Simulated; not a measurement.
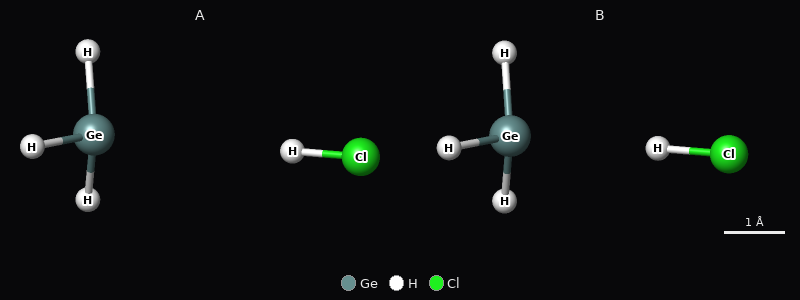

Two geometries of GeH₄Cl (multiplicity 2), drawn at one scale. One is the start of a relaxation, the other its converged end. A ball-and-stick model, seen at a tilt.

These are results of an electronic-structure code, UHF/def2-SVP, not measurements. (collinear spin; force threshold 0.03 eV/Å; at most 50 steps)

Which geometry has the lower energy?

Structure A is the relaxed one. The run was meant to prepare an end point of a later path (reaction) calculation, from a guessed geometry; whether the relaxed structure still is that end point isn't judged here. An H atom moves most after the best rigid fit: 0.64 Å. By element the largest moves are H 0.64 Å, Cl 0.59 Å, Ge 0.30 Å. Near-neighbour distances that change, for instance: Cl–H 1.324 → 1.272 Å. After 6 geometry steps the energy has fallen by 0.095 eV. The largest force component goes from 1.6 to 0.0043 eV/Å. The run took 10 s on 1 thread of Arm Neoverse V1, on a shared host, peak memory 0.15 GiB.

Limits of the set-up: the start holds two separate molecules, 2.8 Å apart at their closest, whose relative position is a soft coordinate and is computed without a dispersion correction; Hartree-Fock leaves out electron correlation.
